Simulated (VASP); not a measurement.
## MoSe2: binding and level alignment on metals

How strongly do Hf, Zr and Mg bind MoSe2, and where do they put its Fermi level?

Program: VASP 6.6.1. Level of theory: PBE with D3(BJ), no spin polarisation; plane waves and PAW (Mo_sv, Se), in the first sound run; inputs show where later runs differ. Results are calculated unless marked as measured.

## (1) Starting point

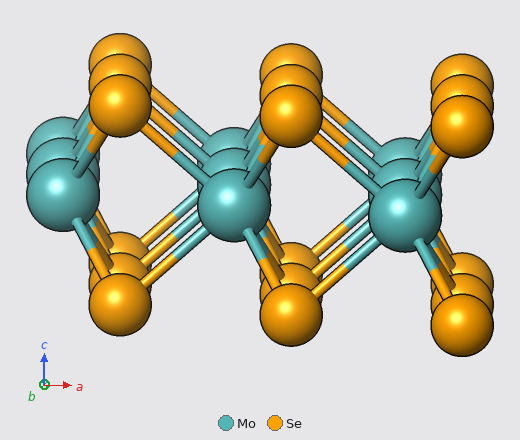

The starting structure, seen nearly edge on (molybdenum teal, selenium orange). 3×3×1 cells are drawn.

The cell holds 3 atoms: 1 Mo and 2 Se. Cell: a = 3.300 Å, b = 3.300 Å, c = 22.000 Å, α = 90.0°, β = 90.0°, γ = 120.0°. Vacuum lies along c.

Structure file:

```cif
data_structure
_symmetry_space_group_name_H-M 'P 1'
_symmetry_Int_Tables_number 1
_cell_length_a 3.3000
_cell_length_b 3.3000
_cell_length_c 22.0000
_cell_angle_alpha 90.000
_cell_angle_beta 90.000
_cell_angle_gamma 120.000
_cell_volume 207.48
loop_
_atom_site_label
_atom_site_type_symbol
_atom_site_fract_x
_atom_site_fract_y
_atom_site_fract_z
_atom_site_occupancy
Mo1 Mo 0.33333 0.66667 0.50000 1
Se2 Se 0.66667 0.33333 0.42409 1
Se3 Se 0.66667 0.33333 0.57591 1
```

## (2) Relax the free sheet, PBE

The sheet sets the in-plane lattice; the metals are strained to it.

Level: PBE with D3(BJ), no spin polarisation; plane waves and PAW (Mo_sv, Se).

File INCAR:

```
SYSTEM = MoSe2
PREC = Accurate
ENCUT = 330
EDIFF = 1E-06
NELM = 120
ISMEAR = 0
SIGMA = 0.05
LREAL = .FALSE.
ALGO = Normal
GGA = PE
IVDW = 12
NBANDS = 19
LASPH = .TRUE.
LORBIT = 11
LWAVE = .FALSE.
LCHARG = .FALSE.
KPAR = 16
IBRION = 2
NSW = 40
ISIF = 3
EDIFFG = -0.01
POTIM = 0.4
LATTICE_CONSTRAINTS = .TRUE. .TRUE. .FALSE.
```

File POSCAR:

```
MoSe2
1.0
    3.3000000000      0.0000000000      0.0000000000
   -1.6500000000      2.8578838325      0.0000000000
    0.0000000000      0.0000000000     22.0000000000
Mo Se
1 2
Direct
    0.3333333333      0.6666666667      0.5000000000
    0.6666666667      0.3333333333      0.4240909091
    0.6666666667      0.3333333333      0.5759090909
```

File KPOINTS:

```
Automatic mesh
0
Gamma
12 12 1
0 0 0
```

The projector-augmented-wave data sets are Mo_sv and Se (PBE family, release 64).

Run with:

```console
$ mpirun -np 16 vasp_std
```

What it wrote:

```text
[banner, memory and clock lines left out]
running   16 mpi-ranks, on    1 nodes
[...]
|                                                                             |
|           W    W    AA    RRRRR   N    N  II  N    N   GGGG   !!!           |
|           W    W   A  A   R    R  NN   N  II  NN   N  G    G  !!!           |
|           W    W  A    A  R    R  N N  N  II  N N  N  G       !!!           |
|           W WW W  AAAAAA  RRRRR   N  N N  II  N  N N  G  GGG   !            |
|           WW  WW  A    A  R   R   N   NN  II  N   NN  G    G                |
|           W    W  A    A  R    R  N    N  II  N    N   GGGG   !!!           |
|                                                                             |
|     For optimal performance we recommend to set                             |
|       NCORE = 2 up to number-of-cores-per-socket                            |
|     NCORE specifies how many cores store one orbital (NPAR=cpu/NCORE).      |
|     This setting can greatly improve the performance of VASP for DFT.       |
[...]
LDA part: xc-table for (Slater+PW92), standard interpolation
 POSCAR, INCAR and KPOINTS ok, starting setup
[...]
entering main loop
       N       E                     dE             d eps       ncg     rms          rms(c)
DAV:   1     0.110571407980E+03    0.11057E+03   -0.11311E+04  1026   0.747E+02
DAV:   2    -0.131775087514E+02   -0.12375E+03   -0.12137E+03  1011   0.187E+02
DAV:   3    -0.209149665149E+02   -0.77375E+01   -0.76941E+01   959   0.432E+01
DAV:   4    -0.210044510288E+02   -0.89485E-01   -0.89367E-01   921   0.483E+00
[...]
DAV:  18    -0.199804325072E+02   -0.11645E-04   -0.27427E-07   690   0.190E-03    0.131E-03
DAV:  19    -0.199804369472E+02   -0.44400E-05   -0.15173E-07   640   0.179E-03    0.327E-04
DAV:  20    -0.199804378692E+02   -0.92199E-06   -0.16596E-08   508   0.500E-04
   1 F= -.21012968E+02 E0= -.21012968E+02  d E =-.210130E+02
[... from here on, the cycles between the ionic steps are left out ...]
   2 F= -.21015525E+02 E0= -.21015525E+02  d E =-.255771E-02
   3 F= -.21015720E+02 E0= -.21015720E+02  d E =-.275178E-02
   4 F= -.21016413E+02 E0= -.21016413E+02  d E =-.693449E-03
   5 F= -.21016631E+02 E0= -.21016631E+02  d E =-.911497E-03
[...]
reached required accuracy - stopping structural energy minimisation
```

Elapsed: 51 s, on 16 MPI ranks of AMD EPYC 7R43, shared host; peak memory 4.1 GiB; 11 min of CPU time.

The logs omit lines about the potential files and the build; timing stands in the text.

From OUTCAR (step 2):

```text
 Edisp (eV)   -1.04430

 Edisp (eV)   -1.04489

  Total       0.00923     0.00923    -0.15318     0.00000     0.00000     0.00000
  in kB       0.07228     0.07228    -1.19908     0.00000     0.00000     0.00000
  external pressure =       -0.35 kB  Pullay stress =        0.00 kB

 POSITION                                       TOTAL-FORCE (eV/Angst)
 -----------------------------------------------------------------------------------
     -0.00000      1.89235     11.00000         0.000000     -0.000000      0.000000
      1.63882      0.94617      9.32102        -0.000000      0.000000     -0.002243
      1.63882      0.94617     12.67898        -0.000000      0.000000      0.002243
 -----------------------------------------------------------------------------------
    total drift:                                0.000001     -0.000001     -0.000000

  FREE ENERGIE OF THE ION-ELECTRON SYSTEM (eV)
  ---------------------------------------------------
  free  energy   TOTEN  =       -21.0166310258 eV

  energy  without entropy=      -21.0166310258  energy(sigma->0) =      -21.01663103

 reached required accuracy - stopping structural energy minimisation

[... 3 further parts left out ...]
[key lines of the parts left out:]
E-fermi :  -1.5006
```

This run gave:

- energy(sigma→0) of the program: -21.0166 eV
- volume: 204.681 Å³
- ionic steps: 5

## (3) Levels of the free sheet, PBE

The free sheet gives its levels against the core potential of Mo.

Level: PBE with D3(BJ), no spin polarisation; plane waves and PAW (Mo_sv, Se).

File INCAR:

```
SYSTEM = MoSe2
PREC = Normal
ENCUT = 330
EDIFF = 1E-06
NELM = 120
ISMEAR = 0
SIGMA = 0.05
LREAL = .FALSE.
ALGO = Fast
GGA = PE
IVDW = 12
NBANDS = 26
LASPH = .TRUE.
LORBIT = 11
LWAVE = .FALSE.
LCHARG = .FALSE.
KPAR = 16
IDIPOL = 3
LDIPOL = .TRUE.
DIPOL = 0.5 0.5 0.5
LVHAR = .TRUE.
LVACPOTAV = .TRUE.
NEDOS = 1500
```

File POSCAR:

```
MoSe2
1.0
    3.2776430401      0.0000000000      0.0000000000
   -1.6388215200      2.8385221373      0.0000000000
    0.0000000000      0.0000000000     22.0000000000
Mo Se
1 2
Direct
    0.3333333333      0.6666666667      0.5000000000
    0.6666666667      0.3333333333      0.4236825665
    0.6666666667      0.3333333333      0.5763174335
```

KPOINTS is that of step 2.

Run with:

```console
$ mpirun -np 16 vasp_std
```

What it wrote:

```text
[banner, memory and clock lines left out]
running   16 mpi-ranks, on    1 nodes
[...]
[... a notice as in an earlier step ...]

 LDA part: xc-table for (Slater+PW92), standard interpolation
 POSCAR, INCAR and KPOINTS ok, starting setup
[...]
entering main loop
       N       E                     dE             d eps       ncg     rms          rms(c)
DAV:   1     0.100854062183E+03    0.10085E+03   -0.11099E+04  1292   0.548E+02
DAV:   2    -0.140506004386E+02   -0.11490E+03   -0.11100E+03  1342   0.154E+02
DAV:   3    -0.208838511283E+02   -0.68333E+01   -0.67563E+01  1202   0.321E+01
DAV:   4    -0.209753346066E+02   -0.91483E-01   -0.91399E-01  1234   0.401E+00
[...]
RMM:  17    -0.199696808988E+02   -0.24397E-04   -0.11665E-06  1086   0.489E-03    0.987E-04
RMM:  18    -0.199696866137E+02   -0.57149E-05   -0.22271E-07  1063   0.230E-03    0.433E-04
RMM:  19    -0.199696873038E+02   -0.69013E-06   -0.31773E-08   831   0.909E-04
|                                                                             |
|           W    W    AA    RRRRR   N    N  II  N    N   GGGG   !!!           |
|           W    W   A  A   R    R  NN   N  II  NN   N  G    G  !!!           |
|           W    W  A    A  R    R  N N  N  II  N N  N  G       !!!           |
|           W WW W  AAAAAA  RRRRR   N  N N  II  N  N N  G  GGG   !            |
|           WW  WW  A    A  R   R   N   NN  II  N   NN  G    G                |
|           W    W  A    A  R    R  N    N  II  N    N   GGGG   !!!           |
|                                                                             |
|     Did not find any points to average over, which means that no vacuum     |
|     field-free region was found. Please increase the size of  your cell     |
|     in the dimension of the dipole correction to obtain accurate            |
|     workfunction values.                                                    |
|                                                                             |

   1 F= -.21014579E+02 E0= -.21014579E+02  d E =-.108245E-11
```

It took 13 s on 16 MPI ranks; peak memory 2.7 GiB.

Parts of OUTCAR (step 3):

```text
  LATTYP: Found a hexagonal cell.
 ALAT       =     3.2776430401
 C/A-ratio  =     6.7121403188

 Subroutine GETGRP returns: Found 12 space group operations
 (whereof 12 operations were pure point group operations)

The static configuration has the point symmetry D_3h.

 Found     19 irreducible k-points:

   k-points           NKPTS =     19   k-points in BZ     NKDIM =     19   number of bands    NBANDS=     26

   dimension x,y,z NGX =    16 NGY =   16 NGZ =   98
   dimension x,y,z NGXF=    32 NGYF=   32 NGZF=  196

   ENCUT  =  330.0 eV  24.25 Ry    4.92 a.u.   4.85  4.85 32.59*2*pi/ulx,y,z

   NELECT =      26.0000    total number of electrons

 dipolmoment           0.000000      0.000000     -0.000000 electrons x Angstroem

 E-fermi :  -1.6942

 k-point     1 :       0.0000    0.0000    0.0000
  band No.  band energies     occupation
    ...
      9      -4.0018      2.00000
     10      -3.8821      2.00000
     11      -3.0042      2.00000
     12      -3.0042      2.00000
     13      -2.3010      2.00000
     14       1.0176      0.00000
     15       1.0176      0.00000
     16       1.2419      0.00000
     17       1.2419      0.00000
     18       2.7130      0.00000
    ...

 k-point     2 :       0.0833    0.0000    0.0000
  band No.  band energies     occupation
    ...
      9      -4.1454      2.00000
     10      -3.9033      2.00000
     11      -3.1647      2.00000
     12      -2.8968      2.00000
     13      -2.3208      2.00000
     14       0.7333      0.00000
     15       0.7946      0.00000
     16       1.0930      0.00000
     17       1.1619      0.00000
     18       2.9241      0.00000
    ...

 Edisp (eV)   -1.04489

  Total       0.01592     0.01592    -0.14659     0.00000    -0.00000     0.00000
  in kB       0.12463     0.12463    -1.14746     0.00000    -0.00000     0.00000
  external pressure =       -0.30 kB  Pullay stress =        0.00 kB

 POSITION                                       TOTAL-FORCE (eV/Angst)
 -----------------------------------------------------------------------------------
     -0.00000      1.89235     11.00000         0.000000      0.000000      0.000000
      1.63882      0.94617      9.32102        -0.000000      0.000000     -0.002982
      1.63882      0.94617     12.67898        -0.000000      0.000000      0.002982
 -----------------------------------------------------------------------------------
    total drift:                                0.000000     -0.000000     -0.000000

  FREE ENERGIE OF THE ION-ELECTRON SYSTEM (eV)
  ---------------------------------------------------
  free  energy   TOTEN  =       -21.0145794307 eV

  energy  without entropy=      -21.0145794307  energy(sigma->0) =      -21.01457943

 vacuum level on the upper side and lower side of the slab         3.354         3.354

 total charge
# of ion       s       p       d       tot
------------------------------------------
    1        2.274   6.187   3.941  12.401
    2        1.478   2.330   0.063   3.871
    3        1.478   2.330   0.063   3.871
--------------------------------------------------
tot          5.230  10.846   4.066  20.143

[... 1 part as in an earlier step ...]

[... 7 further parts left out ...]
```

Read from the output:

```
energy(sigma→0) of the program                              : -21.0146 eV
highest filled level below the vacuum, upper and lower side : 5.27, 5.27 eV
```

## (4) Relax the metal slab, PBE

One member in full, Hf: the two lower layers are held.

Level: PBE with D3(BJ); plane waves and PAW (Hf_sv_GW).

System, named by how it was started: Hf slab. The cell holds 4 atoms: 4 Hf. Its edges and angles: a = 3.278 Å, b = 3.278 Å, c = 30.497 Å, α = 90.0°, β = 90.0°, γ = 120.0°. It derives from Hf. Vacuum lies along c.

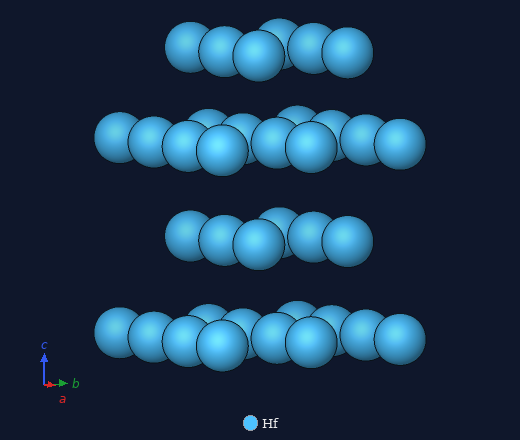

The cell at the end of this step (hafnium blue). 3×2×1 cells are drawn. Some periodic images of atoms are drawn too.

File INCAR:

```
SYSTEM = Hf
PREC = Normal
ENCUT = 330
EDIFF = 1E-05
NELM = 120
ISMEAR = 1
SIGMA = 0.1
LREAL = .FALSE.
ALGO = Fast
GGA = PE
IVDW = 12
NBANDS = 30
LASPH = .TRUE.
LORBIT = 11
LWAVE = .FALSE.
LCHARG = .FALSE.
KPAR = 4
IBRION = 2
NSW = 30
ISIF = 2
EDIFFG = -0.03
POTIM = 0.4
MAXMIX = 40
IDIPOL = 3
LDIPOL = .TRUE.
DIPOL = 0.5 0.5 0.384
```

File POSCAR:

```
Hf
1.0
    3.2776430400      0.0000000000      0.0000000000
   -1.6388215200      2.8385221370      0.0000000000
    0.0000000000      0.0000000000     30.4972473770
Hf
4
Selective dynamics
Direct
    0.0000000000      0.0000000000      0.2623187560  F F F
    0.3333333330      0.6666666670      0.3436297040  F F F
    0.0000000000      0.0000000000      0.4249406530  T T T
    0.3333333330      0.6666666670      0.5062516010  T T T
```

File KPOINTS:

```
Automatic mesh
0
Gamma
9 9 1
0 0 0
```

PAW data sets: Hf_sv_GW (PBE family, release 64).

Run with:

```console
$ mpirun -np 4 vasp_std
```

What it wrote:

```text
[banner, memory and clock lines left out]
running    4 mpi-ranks, on    1 nodes
[...]
LDA part: xc-table for (Slater+PW92), standard interpolation
 POSCAR, INCAR and KPOINTS ok, starting setup
[...]
entering main loop
       N       E                     dE             d eps       ncg     rms          rms(c)
DAV:   1     0.446369093328E+03    0.44637E+03   -0.22751E+04  1048   0.929E+02
DAV:   2    -0.194320142403E+02   -0.46580E+03   -0.45871E+03  1044   0.343E+02
DAV:   3    -0.530134364569E+02   -0.33581E+02   -0.33119E+02   848   0.101E+02
DAV:   4    -0.539896967220E+02   -0.97626E+00   -0.94973E+00   988   0.143E+01
[...]
RMM:  89    -0.488629298650E+02   -0.28619E-04   -0.18276E-05   376   0.845E-03    0.703E-02
RMM:  90    -0.488629440995E+02   -0.14235E-04   -0.96447E-06   345   0.689E-03    0.543E-02
RMM:  91    -0.488629522314E+02   -0.81319E-05   -0.47420E-06   269   0.547E-03
   1 F= -.50122922E+02 E0= -.50123279E+02  d E =-.501229E+02
[... from here on, the cycles between the ionic steps are left out ...]
   2 F= -.50171807E+02 E0= -.50171920E+02  d E =-.488850E-01
   3 F= -.50199784E+02 E0= -.50199133E+02  d E =-.768624E-01
   4 F= -.50199798E+02 E0= -.50199115E+02  d E =-.768762E-01
   5 F= -.50199883E+02 E0= -.50199203E+02  d E =-.847005E-04
   6 F= -.50200098E+02 E0= -.50199420E+02  d E =-.299481E-03
   7 F= -.50200356E+02 E0= -.50199684E+02  d E =-.557398E-03
[...]
reached required accuracy - stopping structural energy minimisation
```

The job ended after 2.6 min (4 MPI ranks; peak memory 0.77 GiB; 10 min of CPU time).

From OUTCAR (step 4):

```text
 Edisp (eV)   -1.26321

 Edisp (eV)   -1.26453

  Total      -6.30191    -6.30191    -3.04772    -0.00000    -0.00000     0.00000
  in kB     -35.58513   -35.58513   -17.20962    -0.00000    -0.00000     0.00000
  external pressure =      -29.46 kB  Pullay stress =        0.00 kB

 POSITION                                       TOTAL-FORCE (eV/Angst)
 -----------------------------------------------------------------------------------
      0.00000      0.00000      8.00000         0.000000      0.000000      0.864563
     -0.00000      1.89235     10.47976        -0.000000     -0.000000     -0.843764
      3.27764      0.00000     13.03734         0.000000      0.000000     -0.027457
     -0.00000      1.89235     15.35044         0.000000     -0.000000      0.006658
 -----------------------------------------------------------------------------------
    total drift:                                0.000008     -0.000009     -0.006005

  FREE ENERGIE OF THE ION-ELECTRON SYSTEM (eV)
  ---------------------------------------------------
  free  energy   TOTEN  =       -50.2003557230 eV

  energy  without entropy=      -50.1983409826  energy(sigma->0) =      -50.19968414

[... 1 part as in an earlier step ...]

[... 3 further parts left out ...]
[key lines of the parts left out:]
E-fermi :  -0.0667
```

Numbers from this step:

```
energy(sigma→0) of the program : -50.1997 eV
ionic steps                    : 7
```

## (5) Work function of the metal, PBE

Level: PBE with D3(BJ); plane waves and PAW (Hf_sv_GW).

File INCAR:

```
SYSTEM = Hf
PREC = Normal
ENCUT = 330
EDIFF = 1E-06
NELM = 120
ISMEAR = 1
SIGMA = 0.1
LREAL = .FALSE.
ALGO = Fast
GGA = PE
IVDW = 12
NBANDS = 30
LASPH = .TRUE.
LORBIT = 11
LWAVE = .FALSE.
LCHARG = .FALSE.
KPAR = 4
IDIPOL = 3
LDIPOL = .TRUE.
DIPOL = 0.5 0.5 0.384
LVHAR = .TRUE.
LVACPOTAV = .TRUE.
NEDOS = 1500
```

POSCAR, as its differences from that of step 4:

```diff
@@ -11,3 +11,3 @@
     0.3333333330      0.6666666670      0.3436297040  F F F
-    0.0000000000      0.0000000000      0.4249406530  T T T
-    0.3333333330      0.6666666670      0.5062516010  T T T
+    0.0000000000      0.0000000000      0.4274925086  T T T
+    0.3333333330      0.6666666670      0.5033385273  T T T
```

File KPOINTS:

```
Automatic mesh
0
Gamma
12 12 1
0 0 0
```

Run with:

```console
$ mpirun -np 4 vasp_std
```

What it wrote:

```text
[... set-up lines as in an earlier step ...]
 entering main loop
       N       E                     dE             d eps       ncg     rms          rms(c)
DAV:   1     0.438960858067E+03    0.43896E+03   -0.22966E+04  1660   0.933E+02
DAV:   2    -0.199674702086E+02   -0.45893E+03   -0.45218E+03  1670   0.342E+02
DAV:   3    -0.528894093387E+02   -0.32922E+02   -0.32275E+02  1338   0.998E+01
DAV:   4    -0.539712705372E+02   -0.10819E+01   -0.10628E+01  1538   0.147E+01
[...]
RMM:  64    -0.489357113887E+02   -0.47483E-05   -0.99054E-06  1154   0.567E-03    0.134E-01
RMM:  65    -0.489357132862E+02   -0.18975E-05   -0.64422E-06   899   0.395E-03    0.110E-01
RMM:  66    -0.489357140599E+02   -0.77363E-06   -0.29866E-06   862   0.318E-03
 [... a notice as in an earlier step ...]

   1 F= -.50200239E+02 E0= -.50197945E+02  d E =-.688395E-02
```

The job ended after 1.8 min (4 MPI ranks; peak memory 0.82 GiB; 7.2 min of CPU time).

From OUTCAR (step 5):

```text
 Edisp (eV)   -1.26453

  Total      -6.38974    -6.38974    -3.04290     0.00000     0.00000    -0.00000
  in kB     -36.08108   -36.08108   -17.18242     0.00000     0.00000    -0.00000
  external pressure =      -29.78 kB  Pullay stress =        0.00 kB

 POSITION                                       TOTAL-FORCE (eV/Angst)
 -----------------------------------------------------------------------------------
      0.00000      0.00000      8.00000         0.000000     -0.000000      0.866595
     -0.00000      1.89235     10.47976        -0.000000      0.000000     -0.886477
      0.00000      0.00000     13.03734        -0.000000     -0.000000      0.024056
     -0.00000      1.89235     15.35044        -0.000000      0.000000     -0.004174
 -----------------------------------------------------------------------------------
    total drift:                                0.000007     -0.000009     -0.007449

  FREE ENERGIE OF THE ION-ELECTRON SYSTEM (eV)
  ---------------------------------------------------
  free  energy   TOTEN  =       -50.2002392883 eV

  energy  without entropy=      -50.1933553343  energy(sigma->0) =      -50.19794464

[... 1 part as in an earlier step ...]

[... 2 further parts left out ...]
[key lines of the parts left out:]
E-fermi :  -0.0633
```

Read from the output:

- energy(sigma→0) of the program: -50.1979 eV
- work function, upper and lower side: 4.26, 4.35 eV

VASP warns that it found no field-free region by its own threshold; the planar potential, read 60 % of the way from the top atom to the cell's edge, stands at 4.26 eV above the Fermi level.

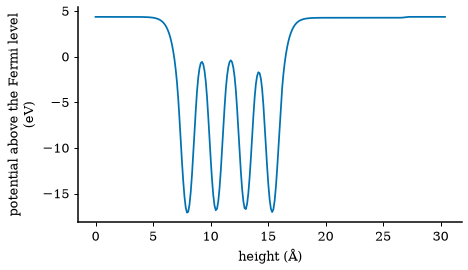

Planar average of the electrostatic potential. The step near the cell's edge is that of the dipole correction.

(Continued in part 2 of 2.)

[Lines on the potential files, build, host, timing and source positions are cut from VASP's logs without a mark.]

[Logs are printed without paths, hosts, clocks, repeated set-up lines and the standing remarks that a program may print on its own settings, such as how far it seeks lower states.]

[Hosts, paths, dates, database ids (printed as entryN), source tags and the programs' standing remarks are cut or masked in the printed files.]

[In band tables of VASP the shares of atoms and orbitals are scaled to a sum of 1 inside the atoms' spheres.]
